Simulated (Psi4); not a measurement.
# GeH3O3: single-point calculation

- system: GeH3O3, multiplicity 2
- method: PBE0/cc-pVTZ, UKS (Psi4 1.11)

The geometry comes from this level: PBE0-D4/def2-TZVP.

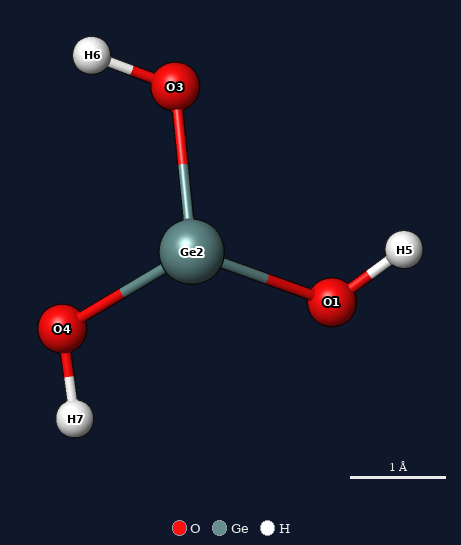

The structure (ball-and-stick view, seen at a tilt; atoms are numbered from 1 in the order of the input). Sticks mark near contacts. Bond lengths as drawn: Ge–O 1.78 Å and H–O 0.96 Å.

Input (job.inp):
```
memory 1600 mb

molecule m {
  0 2
  O     -1.386500     0.798200    -0.370800
  Ge     0.328700     0.369000    -0.186000
  O      0.588300     0.035800     1.540700
  O      0.565000    -1.170000    -1.043900
  H     -1.665900     1.479800     0.247600
  H      1.412900    -0.430200     1.707700
  H      0.218600    -1.150500    -1.940900
  symmetry c1
}

set basis cc-pVTZ
set reference uks
set scf_type df
set diis_max_vecs 4

e, wfn = energy("pbe0", return_wfn=True)
```

Machine: 1 thread of Intel Xeon @ 2.50GHz (Skylake/Cascade Lake), 64 GiB of memory available, shared host.

Command:
```bash
psi4 -n 1 job.inp job.out
```

Log:
```
Psi4 1.11 release

   => Loading Basis Set <=

    Name: CC-PVTZ
    Role: ORBITAL
    Keyword: BASIS

         ---------------------------------------------------------
                                   SCF
                              UKS Reference
                        1 Threads,   1525 MiB Core
         ---------------------------------------------------------

  ==> Geometry <==

    Molecular point group: c1
    Full point group: C1

    Geometry (in Angstrom), charge = 0, multiplicity = 2:

       Center              X                  Y                   Z               Mass
    ------------   -----------------  -----------------  -----------------  -----------------
         O           -1.550858496874     0.623693964520    -0.276991277241    15.994914619570
         GE           0.164341503126     0.194493964520    -0.092191277241    73.921177761000
         O            0.423941503126    -0.138706035480     1.634508722759    15.994914619570
         O            0.400641503126    -1.344506035480    -0.950091277241    15.994914619570
         H           -1.830258496874     1.305293964520     0.341408722759     1.007825032230
         H            1.248541503126    -0.604706035480     1.801508722759     1.007825032230
         H            0.054241503126    -1.325006035480    -1.847091277241     1.007825032230

  Running in c1 symmetry.

  Rotational constants: A =      0.19589  B =      0.19588  C =      0.11586 [cm^-1]
  Rotational constants: A =   5872.69812  B =   5872.26165  C =   3473.50079 [MHz]
  Nuclear repulsion =  307.417814943863618

  Charge       = 0
  Multiplicity = 2
  Electrons    = 59
  Nalpha       = 30
  Nbeta        = 29

  ==> Algorithm <==

  SCF Algorithm Type is DF.
  DIIS enabled.
  MOM disabled.
  Fractional occupation disabled.
  Guess Type is SAD.
  Energy threshold   = 1.00e-06
  Density threshold  = 1.00e-06
  Integral threshold = 1.00e-12

  ==> Primary Basis <==

  Basis Set: CC-PVTZ
    Blend: CC-PVTZ
    Number of shells: 63
    Number of basis functions: 175
    Number of Cartesian functions: 199
    Spherical Harmonics?: true
    Max angular momentum: 3

  ==> DFT Potential <==

   => LibXC <=

    Version 7.1.2

   => Composite Functional: PBE0 <=

    PBE0 Hyb-GGA Exchange-Correlation Functional

    Deriv               =              1
    GGA                 =           TRUE
    Meta                =          FALSE

    Exchange Hybrid     =           TRUE
    MP2 Hybrid          =          FALSE

   => Exchange Functionals <=

    0.7500   Perdew, Burke & Ernzerhof

   => Exact (HF) Exchange <=

    0.2500               HF

   => Correlation Functionals <=

    1.0000   Perdew, Burke & Ernzerhof

   => LibXC Density Thresholds  <==

    XC_HYB_GGA_XC_PBEH:  1.00E-15

   => Molecular Quadrature <=

    Radial Scheme          =       TREUTLER
    Pruning Scheme         =           NONE
    Nuclear Scheme         =       TREUTLER

    Blocking Scheme        =         OCTREE
    BS radius alpha        =              1
    Pruning alpha          =              1
    Radial Points          =             75
    Spherical Points       =            302
    Total Points           =         152589
    Total Blocks           =           1193
    Max Points             =            255
    Max Functions          =            175
    Weights Tolerance      =       1.00E-15

   => Loading Basis Set <=

    Name: (CC-PVTZ AUX)
    Role: JKFIT
    Keyword: DF_BASIS_SCF

  ==> Integral Setup <==

  DFHelper Memory: AOs need 0.127 GiB; user supplied 0.563 GiB.
  SCF_SUBTYPE=INCORE selected. In-core MEM_DF algorithm will be used.
  Using in-core AOs.

  ==> MemDFJK: Density-Fitted J/K Matrices <==

    J tasked:                   Yes
    K tasked:                   Yes
    wK tasked:                   No
    Memory [MiB]:               576
    Algorithm:                 Core
    Schwarz Cutoff:           1E-12
    Mask sparsity (%):       3.0237
    Fitting Condition:        1E-10

   => Auxiliary Basis Set <=

  Basis Set: (CC-PVTZ AUX)
    Blend: CC-PVTZ-JKFIT
    Number of shells: 156
    Number of basis functions: 534
    Number of Cartesian functions: 662
    Spherical Harmonics?: true
    Max angular momentum: 4

  Cached 100.0% of DFT collocation blocks in 0.555 [GiB].

  Minimum eigenvalue in the overlap matrix is 2.0404922376E-03.
  Reciprocal condition number of the overlap matrix is 4.0360183415E-04.
    Using symmetric orthogonalization.

  ==> Pre-Iterations <==

  SCF Guess: Superposition of Atomic Densities via on-the-fly atomic UHF (no occupation information).

   -------------------------
    Irrep   Nso     Nmo
   -------------------------
     A        175     175
   -------------------------
    Total     175     175
   -------------------------

  ==> Iterations <==

                           Total Energy        Delta E     RMS |[F,P]|

   @DF-UKS iter SAD: -2300.30615693433083   -2.30031e+03   0.00000e+00
   @DF-UKS iter   1: -2303.07298602289848   -2.76683e+00   1.19903e-02 ADIIS/DIIS
   @DF-UKS iter   2: -2302.63438645658334    4.38600e-01   1.65812e-02 ADIIS/DIIS
   @DF-UKS iter   3: -2304.15413005745086   -1.51974e+00   3.63124e-04 ADIIS/DIIS
   @DF-UKS iter   4: -2304.15556036219641   -1.43030e-03   6.38350e-05 DIIS
   @DF-UKS iter   5: -2304.15564157433073   -8.12121e-05   2.19807e-05 DIIS
   @DF-UKS iter   6: -2304.15565073081189   -9.15648e-06   1.41884e-05 DIIS
   @DF-UKS iter   7: -2304.15565351503847   -2.78423e-06   7.73486e-06 DIIS
   @DF-UKS iter   8: -2304.15565456124887   -1.04621e-06   2.24046e-06 DIIS
   @DF-UKS iter   9: -2304.15565466219959   -1.00951e-07   1.13740e-06 DIIS
   @DF-UKS iter  10: -2304.15565468560862   -2.34090e-08   3.39345e-07 DIIS
  Energy and wave function converged.

  ==> Post-Iterations <==

   Electrons on quadrature grid:
      Nalpha   =   29.9999935640 ; deviation = -6.436e-06
      Nbeta    =   28.9999932110 ; deviation = -6.789e-06
      Ntotal   =   58.9999867751 ; deviation = -1.322e-05

   @Spin Contamination Metric:   3.439185135E-03
   @S^2 Expected:                7.500000000E-01
   @S^2 Observed:                7.534391851E-01
   @S   Expected:                5.000000000E-01
   @S   Observed:                5.000000000E-01

    Orbital Energies [Eh]
    ---------------------

    Alpha Occupied:

       1A   -399.132522     2A    -49.946394     3A    -44.427572
       4A    -44.426381     5A    -44.426380     6A    -19.217435
       7A    -19.217433     8A    -19.217428     9A     -6.316055
      10A     -4.471515    11A     -4.468712    12A     -4.468711
      13A     -1.274201    14A     -1.274196    15A     -1.268924
      16A     -1.265802    17A     -1.265802    18A     -1.041899
      19A     -1.013105    20A     -1.013094    21A     -0.592380
      22A     -0.515096    23A     -0.515070    24A     -0.428985
      25A     -0.388042    26A     -0.388025    27A     -0.373045
      28A     -0.340906    29A     -0.340900    30A     -0.235532

    Alpha Virtual:

      31A      0.032293    32A      0.032305    33A      0.036350
      34A      0.106449    35A      0.106460    36A      0.110955
      37A      0.203195    38A      0.236365    39A      0.240961
      40A      0.240971    41A      0.324358    42A      0.324370
      43A      0.328308    44A      0.392647    45A      0.392671
      46A      0.429774    47A      0.487702    48A      0.487746
      49A      0.614542    50A      0.628970    51A      0.628981
      52A      0.647633    53A      0.662159    54A      0.662182
      55A      0.697957    56A      0.712417    57A      0.712446
      58A      0.777636    59A      0.807735    60A      0.807757
      61A      0.877186    62A      0.907742    63A      0.907767
      64A      1.045498    65A      1.045521    66A      1.046907
      67A      1.148876    68A      1.148905    69A      1.159066
      70A      1.169389    71A      1.175262    72A      1.175284
      73A      1.242429    74A      1.252760    75A      1.252807
      76A      1.322892    77A      1.322947    78A      1.361211
      79A      1.408827    80A      1.434038    81A      1.434053
      82A      1.448775    83A      1.800595    84A      1.800636
      85A      1.801425    86A      1.851724    87A      1.851739
      88A      1.899477    89A      1.955909    90A      1.955941
      91A      1.965620    92A      2.003994    93A      2.028992
      94A      2.029004    95A      2.103949    96A      2.133575
      97A      2.133625    98A      2.369392    99A      2.369409
     100A      2.628203   101A      2.628255   102A      2.656080
     103A      2.990354   104A      3.255420   105A      3.255446
     106A      3.257461   107A      3.279364   108A      3.279371
     109A      3.295355   110A      3.472618   111A      3.483406
     112A      3.483435   113A      3.735608   114A      3.735616
     115A      3.742692   116A      3.752177   117A      3.763207
     118A      3.763221   119A      3.804756   120A      3.804793
     121A      3.827725   122A      3.990054   123A      3.990060
     124A      4.026626   125A      4.136891   126A      4.136927
     127A      4.138309   128A      4.297164   129A      4.297218
     130A      4.432175   131A      4.513507   132A      4.531482
     133A      4.531582   134A      4.819635   135A      4.981870
     136A      4.981902   137A      5.196089   138A      5.196164
     139A      5.209431   140A      5.218445   141A      5.242417
     142A      5.242500   143A      5.423211   144A      5.442470
     145A      5.442571   146A      5.484131   147A      5.501903
     148A      5.501934   149A      6.402168   150A      6.402219
     151A      6.410094   152A      6.477088   153A      6.477215
     154A      6.495535   155A      6.527505   156A      6.527568
     157A      6.536187   158A      6.553384   159A      6.553396
     160A      6.566832   161A      6.654942   162A      6.655092
     163A      6.662061   164A      6.695574   165A      6.712076
     166A      6.712169   167A      6.997347   168A      7.048146
     169A      7.048206   170A      7.242858   171A      7.243039
     172A      7.247888   173A     11.133818   174A     11.146897
     175A     11.147116

    Beta Occupied:

       1A   -399.131320     2A    -49.945517     3A    -44.426077
       4A    -44.425818     5A    -44.425817     6A    -19.213170
       7A    -19.213168     8A    -19.213162     9A     -6.313501
      10A     -4.467931    11A     -4.467929    12A     -4.466542
      13A     -1.271999    14A     -1.271993    15A     -1.263893
      16A     -1.263419    17A     -1.263419    18A     -1.031728
      19A     -1.003011    20A     -1.002999    21A     -0.581463
      22A     -0.509636    23A     -0.509611    24A     -0.409415
      25A     -0.370878    26A     -0.370861    27A     -0.364394
      28A     -0.332465    29A     -0.332458

    Beta Virtual:

      30A     -0.110266    31A      0.044118    32A      0.046860
      33A      0.046867    34A      0.118695    35A      0.118704
      36A      0.125682    37A      0.216548    38A      0.242225
      39A      0.251370    40A      0.251381    41A      0.336414
      42A      0.336425    43A      0.351852    44A      0.399520
      45A      0.399543    46A      0.435066    47A      0.495777
      48A      0.495820    49A      0.619079    50A      0.634384
      51A      0.634395    52A      0.653531    53A      0.667830
      54A      0.667852    55A      0.707686    56A      0.717246
      57A      0.717273    58A      0.780332    59A      0.814025
      60A      0.814050    61A      0.881434    62A      0.912163
      63A      0.912192    64A      1.055627    65A      1.061415
      66A      1.061438    67A      1.157686    68A      1.157717
      69A      1.167206    70A      1.191302    71A      1.195634
      72A      1.195651    73A      1.247963    74A      1.264278
      75A      1.264328    76A      1.328723    77A      1.328778
      78A      1.367575    79A      1.434042    80A      1.445778
      81A      1.445792    82A      1.464882    83A      1.803271
      84A      1.807570    85A      1.807614    86A      1.857406
      87A      1.857421    88A      1.907093    89A      1.963272
      90A      1.963307    91A      1.970434    92A      2.010823
      93A      2.037031    94A      2.037038    95A      2.112043
      96A      2.136508    97A      2.136558    98A      2.376612
      99A      2.376626   100A      2.630118   101A      2.630170
     102A      2.657989   103A      2.997424   104A      3.256256
     105A      3.256282   106A      3.258449   107A      3.280227
     108A      3.280234   109A      3.296184   110A      3.474669
     111A      3.487208   112A      3.487238   113A      3.738487
     114A      3.738497   115A      3.744357   116A      3.753468
     117A      3.764106   118A      3.764120   119A      3.806425
     120A      3.806462   121A      3.830867   122A      3.994342
     123A      3.994347   124A      4.028704   125A      4.140149
     126A      4.140577   127A      4.140613   128A      4.302449
     129A      4.302502   130A      4.440251   131A      4.519403
     132A      4.535378   133A      4.535476   134A      4.823874
     135A      4.986769   136A      4.986802   137A      5.205059
     138A      5.205132   139A      5.218528   140A      5.228091
     141A      5.251326   142A      5.251407   143A      5.429375
     144A      5.448677   145A      5.448777   146A      5.491083
     147A      5.508681   148A      5.508712   149A      6.409695
     150A      6.409748   151A      6.414938   152A      6.487425
     153A      6.487548   154A      6.504400   155A      6.536037
     156A      6.536097   157A      6.546789   158A      6.562836
     159A      6.562854   160A      6.576635   161A      6.659317
     162A      6.659463   163A      6.663353   164A      6.704540
     165A      6.717125   166A      6.717206   167A      7.003027
     168A      7.053216   169A      7.053274   170A      7.248686
     171A      7.248868   172A      7.254306   173A     11.138937
     174A     11.151802   175A     11.152019

    Final Occupation by Irrep:
              A
    DOCC [    29 ]
    SOCC [     1 ]
    NA   [    30 ]
    NB   [    29 ]

  @DF-UKS Final Energy: -2304.15565468560862

   => Energetics <=

    Nuclear Repulsion Energy =            307.4178149438636183
    One-Electron Energy =               -3820.9937007659104893
    Two-Electron Energy =                1289.1608732582860739
    DFT Exchange-Correlation Energy =     -79.7406421218476709
    Empirical Dispersion Energy =           0.0000000000000000
    VV10 Nonlocal Energy =                  0.0000000000000000
    Total Energy =                      -2304.1556546856081695

  UHF NO Occupations:
  HONO-2 :   28  A 1.9996757
  HONO-1 :   29  A 1.9990677
  HONO-0 :   30  A 1.0000000
  LUNO+0 :   31  A 0.0009323
  LUNO+1 :   32  A 0.0003243
  LUNO+2 :   33  A 0.0003242
  LUNO+3 :   34  A 0.0000306

Computation Completed

Properties will be evaluated at   0.000000,   0.000000,   0.000000 [a0]

Properties computed using the SCF density matrix

 Multipole Moments:

 ------------------------------------------------------------------------------------
     Multipole            Electronic (a.u.)      Nuclear  (a.u.)        Total (a.u.)
 ------------------------------------------------------------------------------------

 L = 1.  Multiply by 2.5417464519 to convert [e a0] to [Debye]
 Dipole X            :          2.3922453           -2.0385445            0.3537008
 Dipole Y            :          2.8311985           -2.4127193            0.4184792
 Dipole Z            :         -1.3417948            1.1435009           -0.1982939
 Magnitude           :                                                    0.5827088

 ------------------------------------------------------------------------------------

	total time  =         24 seconds =       0.40 minutes

    Psi4 run time: 0:00:23.78
```

Summary:

```csv
quantity,value
outcome,converged
total energy,−2304.155655 hartree
basis functions,175
⟨S²⟩,0.753
dipole moment,1.48 D
wall time,26 s
peak memory,1.3 GiB
```
